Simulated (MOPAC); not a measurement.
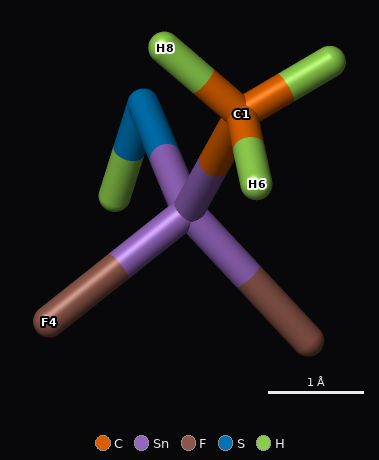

Fig. 1: The input geometry (stick view, seen at an oblique angle; atoms are numbered from 1 in the order of the input). Sticks mark near contacts. Bond lengths as drawn: C–H 1.10 Å, C–Sn 2.09 Å, F–Sn 1.90 Å, H–S 1.30 Å and S–Sn 2.29 Å.

Frequency calculation, with input and output: CH₄F₂SSn (part 1 of 2)

CH₄F₂SSn, SMILES [CH3][Sn]([F])([F])[SH], computed with MNDO, closed shell (MOPAC 23.2.5).

The geometry was optimised with MNDO.

### Output
```
MOPAC v23.2.5
MNDO CALCULATION RESULTS

 *  MNDO       - The MNDO Hamiltonian to be used
 *  FORCE      - FORCE CALCULATION SPECIFIED
 *  THREADS=1  - MULTI-THREADING NOT USED
 *  AUX        - OUTPUT AUXILIARY INFORMATION
 *  THERMO     - THERMODYNAMIC QUANTITIES TO BE CALCULATED
MNDO FORCE THERMO(298,398,100) THREADS=1 AUX(PRECISION=6)
 CH4F2SSn charge 0
 [CH3][Sn]([F])([F])[SH]
   ATOM   CHEMICAL          X               Y               Z
  NUMBER   SYMBOL      (ANGSTROMS)     (ANGSTROMS)     (ANGSTROMS)

     1       C         -1.01138400  *  -0.86126200  *  -0.85425600  *
     2      Sn          0.45051000  *   0.14716000  *   0.24537700  *
     3       F          1.19895700  *  -1.01440300  *   1.55047500  *
     4       F          2.02492000  *   0.35119000  *  -0.79973400  *
     5       S         -0.00757700  *   2.15170300  *   1.24925400  *
     6       H         -0.56255000  *  -1.78527300  *  -1.25048700  *
     7       H         -1.84832500  *  -1.08951500  *  -0.17684900  *
     8       H         -1.33759200  *  -0.20044000  *  -1.67177600  *
     9       H          1.12117800  *   2.44737400  *   1.82081400  *

          CARTESIAN COORDINATES

    NO.       ATOM           X           Y           Z

     1         C         -1.0114     -0.8613     -0.8543
     2        Sn          0.4505      0.1472      0.2454
     3         F          1.1990     -1.0144      1.5505
     4         F          2.0249      0.3512     -0.7997
     5         S         -0.0076      2.1517      1.2493
     6         H         -0.5625     -1.7853     -1.2505
     7         H         -1.8483     -1.0895     -0.1768
     8         H         -1.3376     -0.2004     -1.6718
     9         H          1.1212      2.4474      1.8208

           Empirical Formula: C H4 Sn F2 S  =     9 atoms

      MOLECULAR POINT GROUP   :   Cs

      RHF CALCULATION, NO. OF DOUBLY OCCUPIED LEVELS = 16

          HEAT OF FORMATION =     -81.560672 KCALS/MOLE

          CARTESIAN COORDINATE DERIVATIVES

   NUMBER  ATOM         X            Y            Z

     1       C      0.001795    -0.000783    -0.000322
     2      Sn     -0.002823    -0.002556    -0.002540
     3       F      0.003904     0.000816     0.001487
     4       F     -0.000979     0.005719     0.000787
     5       S     -0.000757    -0.004367     0.000286
     6       H      0.002484    -0.002574     0.001298
     7       H      0.004054     0.000702     0.002939
     8       H     -0.004612    -0.001433    -0.003857
     9       H     -0.003067     0.004476    -0.000078

 DIPOLE           X         Y         Z       TOTAL
 POINT-CHG.    -4.243    -3.002    -3.938     6.520
 HYBRID         1.576     1.525     1.996     2.966
 SUM           -2.667    -1.476    -1.941     3.614

          GRADIENT NORM =   0.01431

          MOLECULAR WEIGHT =  204.79

          ROTATIONAL CONSTANTS IN CM(-1)

          A =    0.09485248   B =    0.06025292   C =    0.05603029

           PRINCIPAL MOMENTS OF INERTIA IN UNITS OF 10**(-40)*GRAM-CM**2

          A =      295.1188   B =      464.5875   C =      499.6004

          ORIENTATION OF MOLECULE IN FORCE CALCULATION

    NO.       ATOM         X         Y         Z

     1          C      -2.2470    0.0691    0.0908
     2         Sn      -0.1582    0.0691    0.0908
     3          F       0.4919    1.8552    0.0908
     4          F       0.4920   -0.4041    1.8129
     5          S       1.0174   -1.1208   -1.4706
     6          H      -2.5875    0.6926    0.9320
     7          H      -2.5863    0.4853   -0.8700
     8          H      -2.5866   -0.9711    0.2093
     9          H       2.2510   -0.8715   -1.1477

    FIRST DERIVATIVES WILL BE USED IN THE CALCULATION OF SECOND DERIVATIVES

          ESTIMATED TIME TO COMPLETE CALCULATION =        0.42 SECONDS

    FOR POINT-GROUP Cs   THERE ARE   2 UNIQUE SYMMETRY FUNCTIONS.

 STEP:   1 TIME =     0.00 SECS, INTEGRAL =      0.00 TIME LEFT: 172799.99
 STEP:   2 TIME =     0.00 SECS, INTEGRAL =      0.00 TIME LEFT: 172799.99
 STEP:   3 TIME =     0.01 SECS, INTEGRAL =      0.01 TIME LEFT: 172799.98
 STEP:   4 TIME =     0.01 SECS, INTEGRAL =      0.02 TIME LEFT: 172799.98
 STEP:   5 TIME =     0.01 SECS, INTEGRAL =      0.02 TIME LEFT: 172799.97
 STEP:   6 TIME =     0.01 SECS, INTEGRAL =      0.03 TIME LEFT: 172799.96
 STEP:   7 TIME =     0.01 SECS, INTEGRAL =      0.04 TIME LEFT: 172799.95
 STEP:   8 TIME =     0.01 SECS, INTEGRAL =      0.05 TIME LEFT: 172799.95
 STEP:   9 TIME =     0.00 SECS, INTEGRAL =      0.05 TIME LEFT: 172799.95
 STEP:  10                       INTEGRAL =      0.05 TIME LEFT: 172799.95
 STEP:  11                       INTEGRAL =      0.05 TIME LEFT: 172799.95
 STEP:  12                       INTEGRAL =      0.05 TIME LEFT: 172799.95
 STEP:  13 TIME =     0.01 SECS, INTEGRAL =      0.05 TIME LEFT: 172799.94
 STEP:  14 TIME =     0.01 SECS, INTEGRAL =      0.06 TIME LEFT: 172799.93
 STEP:  15 TIME =     0.01 SECS, INTEGRAL =      0.07 TIME LEFT: 172799.92
 STEP:  16 TIME =     0.00 SECS, INTEGRAL =      0.07 TIME LEFT: 172799.92
 STEP:  17 TIME =     0.00 SECS, INTEGRAL =      0.07 TIME LEFT: 172799.92
 STEP:  18 TIME =     0.01 SECS, INTEGRAL =      0.08 TIME LEFT: 172799.91
 STEP:  19 TIME =     0.01 SECS, INTEGRAL =      0.09 TIME LEFT: 172799.91
 STEP:  20 TIME =     0.01 SECS, INTEGRAL =      0.09 TIME LEFT: 172799.90
 STEP:  21 TIME =     0.00 SECS, INTEGRAL =      0.09 TIME LEFT: 172799.90
 STEP:  22                       INTEGRAL =      0.09 TIME LEFT: 172799.90
 STEP:  23                       INTEGRAL =      0.09 TIME LEFT: 172799.90
 STEP:  24                       INTEGRAL =      0.09 TIME LEFT: 172799.90
 STEP:  25 TIME =     0.01 SECS, INTEGRAL =      0.10 TIME LEFT: 172799.89
 STEP:  26 TIME =     0.00 SECS, INTEGRAL =      0.10 TIME LEFT: 172799.89
 STEP:  27 TIME =     0.01 SECS, INTEGRAL =      0.11 TIME LEFT: 172799.88

(To convert to Hartree/Bohr^2, multiply by (10^(-21) x N x a0^2)/(4.184 x 627.51) =  0.0642)

           FORCE MATRIX IN MILLIDYNES/ANGSTROM

                  C  1      Sn  2       F  3       F  4       S  5       H  6
 ------------------------------------------------------------------------------
     C    1  13.395010
    Sn    2   1.846877   9.646151
     F    3   0.154415   4.621967   4.783222
     F    4   0.154482   4.621710   0.223207   4.783222
     S    5   0.160571   2.306554   0.153913   0.153915   6.091547
     H    6   5.531977   0.398752   0.007110   0.007047   0.048350   6.199447
     H    7   5.541363   0.369585   0.011152   0.042881   0.013981   0.565680
     H    8   5.541847   0.369111   0.042818   0.011118   0.013391   0.565979
     H    9   0.056146   0.284290   0.011678   0.011642   5.171652   0.017893

                  H  7       H  8       H  9
 ------------------------------------------
     H    7   6.214560
     H    8   0.569674   6.214560
     H    9   0.005148   0.005069   5.214402

          HEAT OF FORMATION =     -81.560672 KCALS/MOLE

          ZERO POINT ENERGY      33.017 KCAL/MOL

           NORMAL COORDINATE ANALYSIS (Total motion = 1 Angstrom)

   Root No.       1         2         3         4         5         6         7         8

                 1 A"      1 A'      2 A"      3 A"      4 A"      2 A'      3 A'      4 A'

                 124.0     140.0     149.5     167.2     173.2     191.9     206.7     402.5

           1   -0.0000   -0.0235   -0.0000   -0.0000    0.0000   -0.0367   -0.0445    0.0751
           2    0.0106    0.0832    0.0437    0.0178   -0.0984   -0.0697    0.0099    0.0031
           3   -0.0081    0.1091   -0.0333   -0.0136    0.0750   -0.0915    0.0131    0.0041
           4    0.0000   -0.0228    0.0000    0.0000   -0.0000   -0.0296   -0.0354    0.0389
           5   -0.0118   -0.0095   -0.0277   -0.0024    0.0132    0.0125   -0.0338   -0.0422
           6    0.0090   -0.0124    0.0211    0.0018   -0.0101    0.0164   -0.0444   -0.0554
           7    0.0413    0.0161    0.0173   -0.0114    0.0820    0.1083    0.1080   -0.0146
           8   -0.0259   -0.0226   -0.0337    0.0017   -0.0170   -0.0380   -0.0887   -0.0259
           9   -0.0376   -0.0366   -0.0756    0.0093   -0.0065   -0.0431    0.3060    0.0050
          10   -0.0413    0.0161   -0.0173    0.0114   -0.0820    0.1084    0.1079   -0.0146
          11    0.0294   -0.0293    0.0640   -0.0085    0.0017   -0.0314    0.3186    0.0116
          12    0.0349   -0.0315    0.0525   -0.0041    0.0181   -0.0481   -0.0044   -0.0237
          13    0.0000    0.0744   -0.0000   -0.0000   -0.0000   -0.0019    0.0228   -0.1573
          14    0.0173    0.0230    0.0727    0.0038    0.0122    0.0280   -0.0168    0.1579
          15   -0.0131    0.0301   -0.0554   -0.0029   -0.0093    0.0368   -0.0220    0.2072
          16   -0.0000    0.0644   -0.0000   -0.0000    0.0000   -0.1252    0.0059    0.1518
          17    0.0171    0.1005    0.0568    0.2652   -0.0465   -0.0879    0.0196    0.0193
          18   -0.0130    0.1318   -0.0433   -0.2021    0.0355   -0.1153    0.0257    0.0253
          19    0.0134   -0.0600    0.0490   -0.0004   -0.0893    0.0148   -0.0564    0.0296
          20    0.0119    0.0979    0.0602   -0.2619   -0.2151   -0.0865    0.0172    0.0194
          21   -0.0123    0.1286   -0.0439   -0.1305    0.0581   -0.1165    0.0211    0.0264
          22   -0.0134   -0.0601   -0.0490    0.0005    0.0894    0.0148   -0.0564    0.0296
          23    0.0150    0.0981    0.0582    0.0564   -0.1130   -0.0894    0.0157    0.0204
          24   -0.0082    0.1285   -0.0465    0.2871    0.1921   -0.1143    0.0222    0.0256
          25   -0.0001    0.0454    0.0001   -0.0000    0.0000   -0.0093    0.0081   -0.1327
          26    0.6062    0.0771   -0.3181    0.0171   -0.1097    0.0411    0.0108    0.1189
          27   -0.4620    0.1012    0.2425   -0.0130    0.0836    0.0539    0.0142    0.1561

   Root No.       9        10        11        12        13        14        15        16

                 5 A'      5 A"      6 A'      7 A'      8 A'      6 A"      9 A'      7 A"

                 571.4     698.0     703.9     744.1     813.4     821.1    1341.0    1423.0

           1    0.2476    0.0000    0.0221   -0.0100   -0.0061    0.0000   -0.0594    0.0000
           2   -0.0027   -0.0151   -0.0057    0.0084   -0.0308   -0.0506   -0.0015   -0.0373
           3   -0.0036    0.0115   -0.0075    0.0111   -0.0405    0.0385   -0.0020    0.0284
           4   -0.0302    0.0000   -0.0300    0.0076    0.0012   -0.0000   -0.0009    0.0000
           5    0.0036   -0.0594   -0.0293    0.0016    0.0029    0.0045    0.0001   -0.0000
           6    0.0048    0.0453   -0.0385    0.0021    0.0038   -0.0034    0.0001    0.0000
           7   -0.0028    0.1098    0.0925   -0.0067    0.0001    0.0008   -0.0008    0.0000
           8   -0.0172    0.3003    0.2521   -0.0132   -0.0040   -0.0055    0.0000   -0.0000
           9    0.0006    0.0011    0.0023    0.0007   -0.0006    0.0009   -0.0000   -0.0001
          10   -0.0028   -0.1099    0.0925   -0.0067   -0.0000   -0.0009   -0.0008    0.0000
          11    0.0051    0.0786   -0.0646    0.0043    0.0004   -0.0023   -0.0001    0.0001
          12   -0.0165   -0.2898    0.2437   -0.0125   -0.0040    0.0051   -0.0000    0.0001
          13    0.0044    0.0000   -0.0049   -0.0078   -0.0007    0.0001   -0.0006   -0.0000
          14   -0.0066   -0.0005   -0.0061   -0.0138   -0.0036   -0.0001   -0.0005   -0.0001
          15   -0.0087    0.0004   -0.0079   -0.0181   -0.0046    0.0001   -0.0008    0.0000
          16    0.2016   -0.0000    0.0563   -0.1531    0.3853   -0.0002    0.2733   -0.0000
          17   -0.0071    0.0242    0.0020   -0.0215    0.0510    0.0857    0.0560    0.3481
          18   -0.0093   -0.0185    0.0026   -0.0281    0.0666   -0.0655    0.0735   -0.2653
          19    0.1967    0.1104   -0.0068    0.0462   -0.1924    0.3950    0.2994   -0.1116
          20   -0.0025    0.0151    0.0019   -0.0172    0.0386    0.0622    0.0610    0.1851
          21    0.0066   -0.0162    0.0041   -0.0212    0.0589   -0.0631   -0.0856    0.1399
          22    0.1967   -0.1104   -0.0068    0.0463   -0.1927   -0.3949    0.2994    0.1116
          23    0.0070    0.0196    0.0034   -0.0159    0.0467    0.0772   -0.0987   -0.0858
          24   -0.0006   -0.0102    0.0029   -0.0222    0.0527   -0.0434    0.0360   -0.2156
          25   -0.0234    0.0000   -0.0976   -0.2139   -0.0412    0.0001   -0.0059   -0.0000
          26    0.0459   -0.0083    0.1708    0.3763    0.0719   -0.0014    0.0075   -0.0001
          27    0.0602    0.0064    0.2242    0.4937    0.0944    0.0011    0.0098    0.0001

   Root No.      17        18        19        20        21

                10 A'     11 A'     12 A'      8 A"     13 A'

                1425.2    3006.1    3314.7    3318.6    3360.1

           1    0.0035   -0.0003    0.0017    0.0000   -0.0210
           2   -0.0299   -0.0001   -0.0332   -0.0475   -0.0022
           3   -0.0392   -0.0001   -0.0435    0.0362   -0.0029
           4    0.0001   -0.0001    0.0000    0.0000   -0.0002
           5   -0.0000    0.0000   -0.0000   -0.0001   -0.0000
           6   -0.0000    0.0001   -0.0000    0.0000   -0.0000
           7    0.0001   -0.0000    0.0000    0.0000   -0.0000
           8   -0.0000   -0.0001    0.0000    0.0000    0.0000
           9    0.0000   -0.0000   -0.0000   -0.0000   -0.0001
          10    0.0001    0.0000    0.0000    0.0000    0.0000
          11    0.0000    0.0000   -0.0000    0.0000    0.0001
          12   -0.0000   -0.0001    0.0000   -0.0000    0.0000
          13    0.0002   -0.0287   -0.0000   -0.0000   -0.0000
          14    0.0000   -0.0057    0.0000   -0.0000   -0.0001
          15    0.0000   -0.0075   -0.0000   -0.0000    0.0000
          16   -0.1385    0.0015   -0.1593    0.0000    0.0796
          17   -0.0432   -0.0001    0.2945   -0.0185   -0.1709
          18   -0.0568   -0.0001    0.3865    0.0140   -0.2244
          19    0.0370    0.0004    0.0686   -0.1437    0.0949
          20    0.3733    0.0002   -0.0962    0.1575   -0.1286
          21    0.1297   -0.0005    0.1816   -0.4059    0.3029
          22    0.0371    0.0005    0.0686    0.1436    0.0949
          23    0.0260   -0.0006    0.2006    0.4331    0.3262
          24    0.3943    0.0001   -0.0446   -0.0442   -0.0436
          25    0.0004    0.9201    0.0003   -0.0000    0.0000
          26   -0.0001    0.1789    0.0002   -0.0000    0.0000
          27   -0.0002    0.2345    0.0002   -0.0000    0.0001

           MASS-WEIGHTED COORDINATE ANALYSIS (NORMAL COORDINATES)

   Root No.       1         2         3         4         5         6         7         8

                 1 A"      1 A'      2 A"      3 A"      4 A"      2 A'      3 A'      4 A'

                 124.0     140.0     149.5     167.2     173.2     191.9     206.7     402.5

           1   -0.0000   -0.0949   -0.0000   -0.0000    0.0001   -0.1240   -0.0698    0.1317
           2    0.0416    0.3357    0.1595    0.1123   -0.4292   -0.2354    0.0156    0.0055
           3   -0.0317    0.4403   -0.1216   -0.0856    0.3272   -0.3087    0.0205    0.0071
           4    0.0000   -0.2891    0.0001    0.0000   -0.0000   -0.3138   -0.1742    0.2142
           5   -0.1462   -0.1202   -0.3176   -0.0476    0.1814    0.1326   -0.1665   -0.2324
           6    0.1114   -0.1577    0.2421    0.0363   -0.1382    0.1740   -0.2184   -0.3050
           7    0.2046    0.0818    0.0795   -0.0907    0.4500    0.4599    0.2128   -0.0321
           8   -0.1282   -0.1149   -0.1545    0.0136   -0.0931   -0.1613   -0.1747   -0.0572
           9   -0.1862   -0.1860   -0.3469    0.0739   -0.0354   -0.1829    0.6028    0.0109
          10   -0.2046    0.0816   -0.0795    0.0907   -0.4499    0.4601    0.2126   -0.0321
          11    0.1455   -0.1488    0.2936   -0.0676    0.0093   -0.1335    0.6276    0.0257
          12    0.1730   -0.1600    0.2410   -0.0327    0.0992   -0.2041   -0.0086   -0.0522
          13    0.0000    0.4907   -0.0000   -0.0000   -0.0001   -0.0103    0.0584   -0.4503
          14    0.1110    0.1514    0.4333    0.0395    0.0868    0.1546   -0.0430    0.4521
          15   -0.0846    0.1986   -0.3302   -0.0301   -0.0662    0.2027   -0.0564    0.5933
          16   -0.0000    0.0753   -0.0000   -0.0001    0.0000   -0.1225    0.0027    0.0771
          17    0.0195    0.1175    0.0601    0.4850   -0.0588   -0.0860    0.0089    0.0098
          18   -0.0148    0.1541   -0.0458   -0.3696    0.0448   -0.1128    0.0116    0.0128
          19    0.0153   -0.0702    0.0518   -0.0008   -0.1129    0.0145   -0.0256    0.0150
          20    0.0135    0.1144    0.0637   -0.4790   -0.2720   -0.0846    0.0078    0.0098
          21   -0.0140    0.1504   -0.0464   -0.2388    0.0734   -0.1139    0.0096    0.0134
          22   -0.0153   -0.0702   -0.0518    0.0008    0.1130    0.0145   -0.0256    0.0150
          23    0.0171    0.1147    0.0616    0.1032   -0.1428   -0.0874    0.0071    0.0103
          24   -0.0093    0.1502   -0.0491    0.5252    0.2428   -0.1117    0.0101    0.0130
          25   -0.0001    0.0531    0.0001   -0.0000    0.0000   -0.0091    0.0037   -0.0674
          26    0.6917    0.0902   -0.3363    0.0312   -0.1386    0.0402    0.0049    0.0604
          27   -0.5271    0.1184    0.2563   -0.0238    0.1056    0.0527    0.0065    0.0792

   Root No.       9        10        11        12        13        14        15        16

                 5 A'      5 A"      6 A'      7 A'      8 A'      6 A"      9 A'      7 A"

                 571.4     698.0     703.9     744.1     813.4     821.1    1341.0    1423.0
```

Cost: the MOPAC run behind this (9 atoms in its input) needed 0.18 s of wall time on one thread of Arm Neoverse N1. Launch command: `mopac mol.mop`. The host was shared with other jobs.
